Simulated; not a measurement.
Geometry relaxation, with input and output: CH6BF

System: CH6BF.
Method: RKS B3LYP-D4/cc-pVDZ.

The input holds or restrains some coordinates. It belongs to a series of runs on one base structure; here: pulled along the bonds that form and break, towards end A.

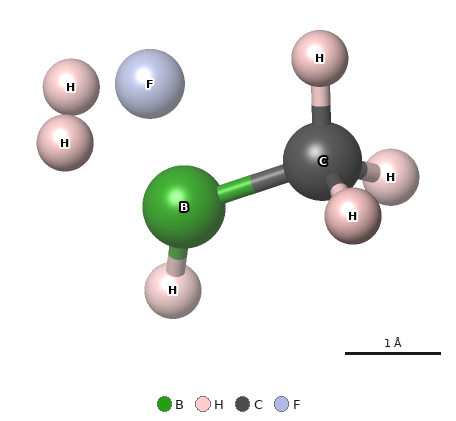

The input geometry (ball-and-stick view, seen at a tilt). Bond lengths as drawn: B–C 1.60 Å, B–H 1.19 Å and C–H 1.11 Å.

**Input**
```yaml
crystal:
  periodic: [false, false, false]
  atoms:
    - { symbol: B, position_ang: [0.0, 0.0, 0.0] }
    - { symbol: H, position_ang: [0.0, 0.0, 1.54] }
    - { symbol: C, position_ang: [1.3856, 0.0, -0.8] }
    - { symbol: H, position_ang: [1.7152, -1.0462, -0.9702] }
    - { symbol: H, position_ang: [1.2491, 0.508, -1.7774] }
    - { symbol: H, position_ang: [2.1552, 0.5381, -0.2082] }
    - { symbol: H, position_ang: [-1.0305, 0.0, -0.595] }
    - { symbol: F, position_ang: [0.0726, 1.5356, 0.5108] }
    - { symbol: H, position_ang: [0.041, 0.8666, 1.4996] }
basis:
  gaussian: { orbitals: cc-pVDZ }
hamiltonian:
  xc: b3lyp
  dispersion: d4
relax:
  f_tol: 0.15
  max_steps: 25
  restrain:
    - { distance: [0, 7], at: 2.52, k: 30.0 }
    - { distance: [8, 1], at: 1.86, k: 30.0 }
    - { distance: [0, 1], at: 1.19, k: 30.0 }
    - { distance: [8, 7], at: 0.92, k: 30.0 }
```

Run as:
```bash
dft run input.yaml --threads 1 --pin off --max-ram 2048MiB --backend cpu --events-out ev --progress --plain --runs-dir out
```

**Output**
```
The last accepted step is kept in [file] (removed where the run ends without a failure and the disk answers)
Engine: dft, x86_64-unknown-linux-gnu
Functional definition: B3LYP
  parameter a0 = 0.2
  parameter ax = 0.72
  parameter ac = 0.81
  exchange = (1 - a0 - ax)*slater_x + ax*b88_x + a0*exact_x
  correlation = (1 - ac)*vwn_rpa_c + ac*lyp_c
758 factors; integrals over basis functions are off by at most 4.2e-4 eV
mean field evaluation 1: about -4521.0147 eV, gradient 4.7e1 eV
mean field evaluation 2: about -4517.7842 eV, gradient 6.0e1 eV
mean field evaluation 4: about -4526.0014 eV, gradient 3.3e0 eV
mean field evaluation 8: about -4526.0232 eV, gradient 7.8e-2 eV
mean field -4526.02319054 eV, -166.3282844036 hartree, gradient 1.8e-5 eV, S^2 0.000000; 0 other end points of the search recorded, 0 dependent functions left out
the calculation of the forces begins
reference -4526.02339577 eV, -166.3282919456 hartree; 13, 13 occupied and 59, 59 virtual orbitals, 758 factors
relax step   1: F+E_penalty+E_count = -4526.18194058 eV  Δ(F+E_penalty+E_count) = +0.000e0 eV  max|allowed force component| = 3.542e0 eV/Å  E_restraint = 29.86288694 eV  max|allowed force component, restraints' pulls added| = 3.485e1 eV/Å  Δτ_max = 0.0000 Å  (24 SCF iters, accepted)
  distance B 0 - F 7 = 1.6200 Å
  distance H 8 - H 1 = 0.8685 Å
  distance B 0 - H 1 = 1.5400 Å
  distance H 8 - F 7 = 1.1943 Å
these checks for a lower state are left out or cut short: starts, cluster_reference, orbital_swaps, neighbouring_geometries, increment
759 factors; integrals over basis functions are off by at most 1.1e-3 eV
mean field evaluation 16: about -4525.7377 eV, gradient 1.3e1 eV
mean field -4526.71472028 eV, -166.3536976529 hartree, gradient 2.6e-5 eV, S^2 0.000000; 0 other end points of the search recorded, 0 dependent functions left out
[... from here on the field's lines of each further geometry are left out, up to the last ...]
relax step   2: F+E_penalty+E_count = -4526.87652050 eV  Δ(F+E_penalty+E_count) = -6.946e-1 eV  max|allowed force component| = 2.577e0 eV/Å  E_restraint = 14.36579840 eV  max|allowed force component, restraints' pulls added| = 2.377e1 eV/Å  Δτ_max = 0.1949 Å  (28 SCF iters, accepted)
relax step   3: F+E_penalty+E_count = -4527.41705073 eV  Δ(F+E_penalty+E_count) = -5.405e-1 eV  max|allowed force component| = 2.370e0 eV/Å  E_restraint = 3.80556459 eV  max|allowed force component, restraints' pulls added| = 1.050e1 eV/Å  Δτ_max = 0.1948 Å  (28 SCF iters, accepted)
relax step   4: F+E_penalty+E_count = -4527.60679114 eV  Δ(F+E_penalty+E_count) = -1.897e-1 eV  max|allowed force component| = 2.300e0 eV/Å  E_restraint = 0.18921906 eV  max|allowed force component, restraints' pulls added| = 4.615e0 eV/Å  Δτ_max = 0.1944 Å  (26 SCF iters, accepted)
relax step   5: F+E_penalty+E_count = -4527.74882253 eV  Δ(F+E_penalty+E_count) = -1.420e-1 eV  max|allowed force component| = 1.710e0 eV/Å  E_restraint = 0.01098330 eV  max|allowed force component, restraints' pulls added| = 1.710e0 eV/Å  Δτ_max = 0.1945 Å  (26 SCF iters, accepted)
relax step   6: F+E_penalty+E_count = -4527.87214421 eV  Δ(F+E_penalty+E_count) = -1.233e-1 eV  max|allowed force component| = 5.279e-1 eV/Å  E_restraint = 0.00587702 eV  max|allowed force component, restraints' pulls added| = 6.307e-1 eV/Å  Δτ_max = 0.1998 Å  (26 SCF iters, accepted)
relax step   7: F+E_penalty+E_count = -4527.90946163 eV  Δ(F+E_penalty+E_count) = -3.732e-2 eV  max|allowed force component| = 3.966e-1 eV/Å  E_restraint = 0.00328962 eV  max|allowed force component, restraints' pulls added| = 2.194e-1 eV/Å  Δτ_max = 0.2000 Å  (25 SCF iters, accepted)
relax step   8: F+E_penalty+E_count = -4527.91424431 eV  Δ(F+E_penalty+E_count) = -4.783e-3 eV  max|allowed force component| = 3.705e-1 eV/Å  E_restraint = 0.00358360 eV  max|allowed force component, restraints' pulls added| = 1.757e-1 eV/Å  Δτ_max = 0.0738 Å  (23 SCF iters, accepted)
relax step   9: F+E_penalty+E_count = -4527.91190508 eV  Δ(F+E_penalty+E_count) = +2.339e-3 eV  max|allowed force component| = 4.171e-1 eV/Å  E_restraint = 0.00469852 eV  max|allowed force component, restraints' pulls added| = 3.544e-1 eV/Å  Δτ_max = 0.0723 Å  (23 SCF iters, rejected (line search))
the calculation of the forces begins
reference -4527.77526886 eV, -166.3926720944 hartree; 13, 13 occupied and 59, 59 virtual orbitals, 758 factors
relax step  10: F+E_penalty+E_count = -4527.91721725 eV  Δ(F+E_penalty+E_count) = -2.973e-3 eV  max|allowed force component| = 3.784e-1 eV/Å  E_restraint = 0.00353735 eV  max|allowed force component, restraints' pulls added| = 4.761e-2 eV/Å  Δτ_max = 0.0361 Å  (24 SCF iters, accepted)
```

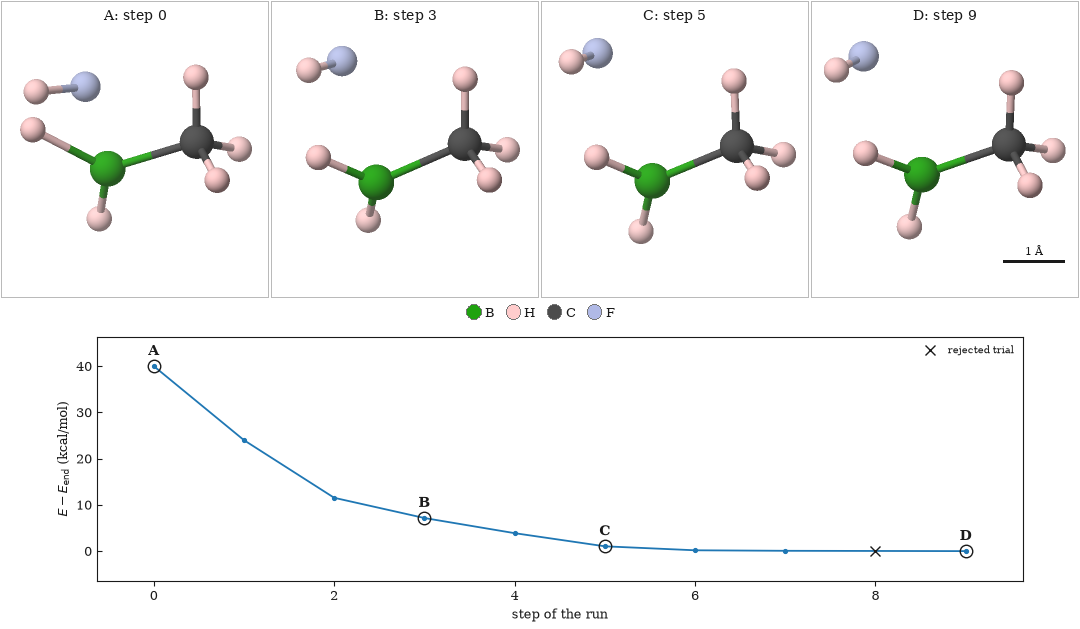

Frames of the restrained relaxation (ball-and-stick view, seen at a tilt) above the curves, on which the letters mark them (the first geometry is step 0 here and step 1 in the log).

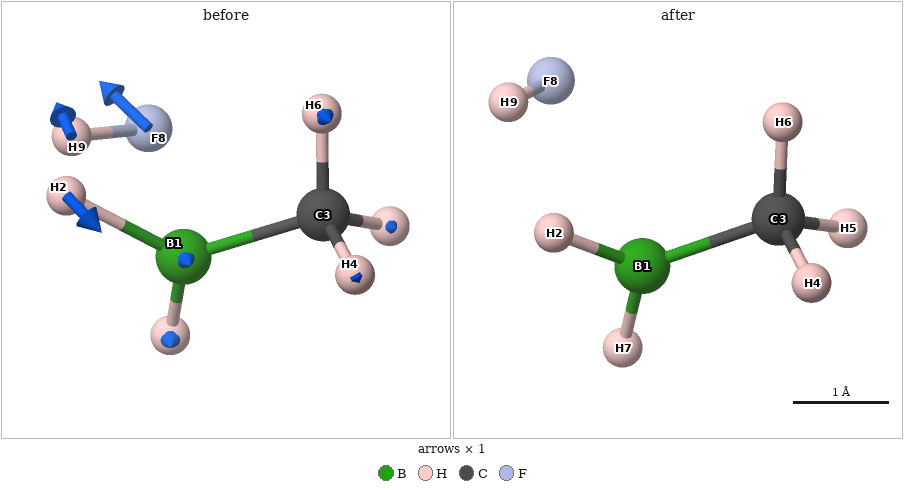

Before (left) and after (right) the restrained relaxation, at one scale (ball-and-stick view, seen at a tilt). The blue arrows give the displacements, at true length. F8 moves most after the best rigid fit: 0.79 Å. Largest moves by element: F 0.79 Å, H 0.56 Å, B 0.19 Å, C 0.07 Å. Distances before and after: B1–H2 1.540 → 1.202 Å, F8–H9 1.194 → 0.928 Å, B1–C3 1.600 → 1.555 Å, B1–H7 1.190 → 1.204 Å. New bonds form: B1–H2 (1.54 → 1.20 Å), F8–H9 (1.19 → 0.93 Å). Among the angles that change: B1–C3–H6 109.5° → 114.6°, B1–C3–H5 109.5° → 114.5°, B1–C3–H4 109.5° → 104.9°. Over 9 geometry steps the energy falls by 40.0 kcal/mol. Largest force component: 3.5 eV/Å at the start, 0.38 eV/Å at the end. The line search rejected the trial step at point 8 (counted from 0) and went back. (Atoms are counted from 1 in the order of the input.)

```
  distance B 0 - F 7 = 2.5153 Å
  distance H 8 - H 1 = 1.8598 Å
  distance B 0 - H 1 = 1.2019 Å
  distance H 8 - F 7 = 0.9285 Å
758 factors; integrals over basis functions are off by at most 9.6e-4 eV
mean field -4527.77506559 eV, -166.3926646242 hartree, gradient 1.9e-5 eV, S^2 0.000000; 1 other end points of the search recorded, 0 dependent functions left out
the calculation of the forces begins
reference -4527.77526886 eV, -166.3926720944 hartree; 13, 13 occupied and 59, 59 virtual orbitals, 758 factors
Total energy: -4527.91742053 eV, -166.3978960717 hartree
Atom 0 at     0.062899    -0.160308    -0.027650 Å, force     0.016391     0.146553    -0.295393 eV/Å
Atom 1 at     0.092803    -0.363734     1.156546 Å, force     0.013651    -0.051202     0.378419 eV/Å
Atom 2 at     1.393091    -0.078699    -0.829791 Å, force     0.003813     0.047605     0.012274 eV/Å
Atom 3 at     1.673419    -1.136089    -1.027996 Å, force    -0.011640    -0.041477    -0.015173 eV/Å
Atom 4 at     1.305126     0.408490    -1.812532 Å, force     0.004336     0.003189    -0.020834 eV/Å
Atom 5 at     2.238506     0.354177    -0.272454 Å, force     0.004489     0.005614     0.010932 eV/Å
Atom 6 at    -1.014298    -0.196073    -0.563336 Å, force    -0.032403     0.007927    -0.019286 eV/Å
Atom 7 at    -0.104854     2.136595     0.983654 Å, force    -0.005600     0.083788    -0.233512 eV/Å
Atom 8 at    -0.058493     1.437741     1.593158 Å, force     0.006963    -0.201996     0.182573 eV/Å
Dipole moment:     0.138427    -0.196359     0.150838 e Å
```

**Trajectory as extended XYZ (Å, eV, eV/Å), 10 frames, from step=1 to step=10**
```
9
Properties=species:S:1:pos:R:3:forces:R:3 step=1 energy=-4526.18194
B     0.0000    0.0000    0.0000    1.2669   3.2346  -0.0521
H     0.0000    0.0000    1.5400   -0.1584  -3.5424   0.1896
C     1.3856    0.0000   -0.8000   -0.0922  -1.5983   1.0927
H     1.7152   -1.0462   -0.9702    0.3056   0.2516  -0.3152
H     1.2491    0.5080   -1.7774   -0.1810  -0.1374   0.2675
H     2.1552    0.5381   -0.2082   -0.1147  -0.2422  -0.2840
H    -1.0305    0.0000   -0.5950   -0.6564  -1.1815   0.5231
F     0.0726    1.5356    0.5108   -0.3730   2.6525  -0.4556
H     0.0410    0.8666    1.4996    0.0032   0.5631  -0.9659
9
Properties=species:S:1:pos:R:3:forces:R:3 step=2 energy=-4526.87652
B     0.0034   -0.0903    0.0267    0.7833   2.0741   0.7381
H    -0.0084   -0.1822    1.4713   -0.0204  -1.1107  -1.6556
C     1.3824   -0.0139   -0.7899   -0.4411  -0.6128   0.6554
H     1.7208   -1.0467   -0.9745    0.3701  -0.0124  -0.2457
H     1.2459    0.5046   -1.7707   -0.1102  -0.3077   0.4631
H     2.1535    0.5347   -0.2101   -0.0966  -0.3226  -0.1837
H    -1.0331   -0.0157   -0.5861   -0.2130  -0.8188   0.5120
F     0.0752    1.6794    0.5728   -0.3127  -0.1916   2.2930
H     0.0486    1.0321    1.4601    0.0406   1.3025  -2.5766
9
Properties=species:S:1:pos:R:3:forces:R:3 step=3 energy=-4527.41705
B     0.0037   -0.2440    0.0529    0.4918   2.3695   0.0391
H    -0.0134   -0.3257    1.3658    0.0264  -0.8455  -1.6366
C     1.3740   -0.0200   -0.7825   -0.6903  -0.5039   0.5472
H     1.7260   -1.0459   -0.9775    0.5102  -0.1251  -0.2695
H     1.2441    0.5007   -1.7647   -0.1947  -0.3812   0.5460
H     2.1513    0.5299   -0.2112   -0.1737  -0.3753  -0.0537
H    -1.0309   -0.0232   -0.5790    0.1761  -0.9637   0.5764
F     0.0764    1.8069    0.6713   -0.1768   0.2892   0.7224
H     0.0569    1.2234    1.4245    0.0308   0.5359  -0.4715
9
Properties=species:S:1:pos:R:3:forces:R:3 step=4 energy=-4527.60679
B    -0.0075   -0.3224    0.0258    1.4875   2.2998  -0.8125
H    -0.0107   -0.4312    1.2155    0.0010  -0.7081   0.3943
C     1.3601   -0.0434   -0.7759   -0.5993  -0.4505   0.3180
H     1.7505   -1.0569   -0.9857    0.3869  -0.0772  -0.1946
H     1.2316    0.4782   -1.7491   -0.1604  -0.2845   0.3060
H     2.1368    0.5095   -0.2083   -0.2249  -0.3344   0.0676
H    -1.0053   -0.0807   -0.5526   -0.8194  -0.6618  -0.2363
F     0.0706    1.9716    0.7743   -0.0779   1.2861  -1.1836
H     0.0622    1.3774    1.4555    0.0064  -1.0692   1.3410
9
Properties=species:S:1:pos:R:3:forces:R:3 step=5 energy=-4527.74882
B     0.0313   -0.2265    0.0130   -1.3401   0.3415  -1.5707
H     0.0217   -0.4620    1.2003   -0.0294   0.0417   0.1418
C     1.3797   -0.0720   -0.7867   -0.3786   0.1249   0.2005
H     1.7861   -1.0830   -0.9981   -0.0130   0.0332   0.0155
H     1.2328    0.4423   -1.7510    0.0507  -0.1097   0.0089
H     2.1467    0.4750   -0.2114    0.0313  -0.1298   0.0040
H    -1.1232   -0.1808   -0.6266    1.7103  -0.1810   1.0930
F     0.0485    2.1228    0.8947   -0.0228  -0.1084  -0.1020
H     0.0644    1.3862    1.4653   -0.0084  -0.0125   0.2091
9
Properties=species:S:1:pos:R:3:forces:R:3 step=6 energy=-4527.87214
B    -0.0240   -0.1981   -0.0988    0.5279   0.2845   0.2077
H     0.0386   -0.3547    1.0940   -0.2601  -0.2655   0.3090
C     1.3568   -0.0770   -0.8156   -0.1836   0.2269  -0.3672
H     1.7918   -1.0946   -0.8875   -0.0129  -0.0307  -0.0282
H     1.2795    0.3334   -1.8385    0.1415  -0.1130   0.0461
H     2.0811    0.5259   -0.2400   -0.0487  -0.0751  -0.0052
H    -1.0882   -0.2294   -0.6482   -0.1027  -0.0317  -0.0512
F     0.0074    2.0733    0.9899   -0.0134   0.0368  -0.0326
H     0.1451    1.4234    1.6443   -0.0480  -0.0320  -0.0783
9
Properties=species:S:1:pos:R:3:forces:R:3 step=7 energy=-4527.90946
B     0.0306   -0.1925   -0.0202    0.2092   0.0998  -0.3520
H     0.0462   -0.3797    1.1662    0.0061  -0.0383   0.3966
C     1.3724   -0.0706   -0.8062    0.0521   0.0216  -0.0442
H     1.7101   -1.1012   -1.0553   -0.1317  -0.0097   0.0102
H     1.2835    0.4630   -1.7678   -0.0064  -0.0390   0.0453
H     2.1969    0.3639   -0.2210    0.0182   0.0625   0.0286
H    -1.0337   -0.2566   -0.5699   -0.1209   0.0244  -0.0572
F    -0.0349    2.1331    0.9293   -0.0418   0.1628  -0.3133
H     0.0172    1.4426    1.5446    0.0151  -0.2842   0.2861
9
Properties=species:S:1:pos:R:3:forces:R:3 step=8 energy=-4527.91424
B     0.0542   -0.1769   -0.0284    0.0472   0.3597  -0.3162
H     0.0770   -0.3751    1.1565    0.0392  -0.1072   0.3705
C     1.3876   -0.0705   -0.8261   -0.0564   0.0187   0.1027
H     1.6825   -1.1215   -1.0151    0.0464  -0.1757  -0.0489
H     1.3044    0.4077   -1.8120   -0.0265   0.0439  -0.0401
H     2.2239    0.3712   -0.2625    0.0009   0.0255   0.0159
H    -1.0228   -0.1907   -0.5627   -0.0470  -0.0610  -0.0468
F    -0.0938    2.1257    0.9687   -0.0133   0.1112  -0.2388
H    -0.0248    1.4322    1.5813    0.0095  -0.2152   0.2017
9
Properties=species:S:1:pos:R:3:forces:R:3 step=9 energy=-4527.91190 accepted=F
B     0.0752   -0.1586   -0.0253   -0.1392   0.2391  -0.4031
H     0.1014   -0.3648    1.1562    0.0518  -0.0750   0.4171
C     1.3986   -0.0773   -0.8368    0.2145  -0.2600  -0.0387
H     1.6667   -1.1543   -1.0278   -0.0757   0.3544   0.0544
H     1.3092    0.3984   -1.8290    0.0121  -0.0381   0.1090
H     2.2561    0.3524   -0.2834   -0.1434  -0.0828  -0.1037
H    -1.0099   -0.1763   -0.5570    0.0709  -0.0212   0.0136
F    -0.1168    2.1416    0.9965    0.0041   0.0466  -0.1945
H    -0.0922    1.4409    1.6062    0.0050  -0.1630   0.1459
9
Properties=species:S:1:pos:R:3:forces:R:3 step=10 energy=-4527.91722
B     0.0629   -0.1603   -0.0277    0.0164   0.1466  -0.2954
H     0.0928   -0.3637    1.1565    0.0137  -0.0512   0.3784
C     1.3931   -0.0787   -0.8298    0.0038   0.0476   0.0123
H     1.6734   -1.1361   -1.0280   -0.0116  -0.0415  -0.0152
H     1.3051    0.4085   -1.8125    0.0043   0.0032  -0.0208
H     2.2385    0.3542   -0.2725    0.0045   0.0056   0.0109
H    -1.0143   -0.1961   -0.5633   -0.0324   0.0079  -0.0193
F    -0.1049    2.1366    0.9837   -0.0056   0.0838  -0.2335
H    -0.0585    1.4377    1.5932    0.0070  -0.2020   0.1826
```

**Summary**

```tsv
quantity	value
outcome	converged under the restraints of the input
total energy	−4527.9174 eV
mean-field energy	−4527.7753 eV
largest force (length of the vector) at the end, held atoms and coordinates included	0.382 eV/Å
hardware	1 thread of Intel Xeon (Granite Rapids), 32 GiB of memory available, shared host
wall time	13 s
peak memory	0.15 GiB
```
